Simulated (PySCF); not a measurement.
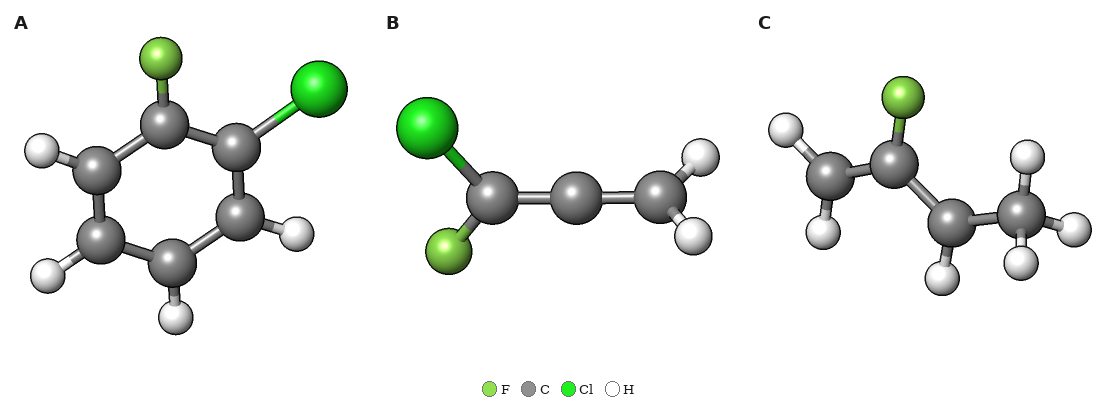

Figure made from data computed with PySCF.

Question: Which panel belongs to which SMILES?
(1) Fc1ccccc1Cl
(2) C=C(F)[CH+]C
(3) C=C=C(F)Cl

Answer: A is (1), B is (3), C is (2).

Run times: 3 timed runs behind this (inputs of 7 to 12 atoms) took 14 to 44 s of wall time each, on one thread (processor not recorded).
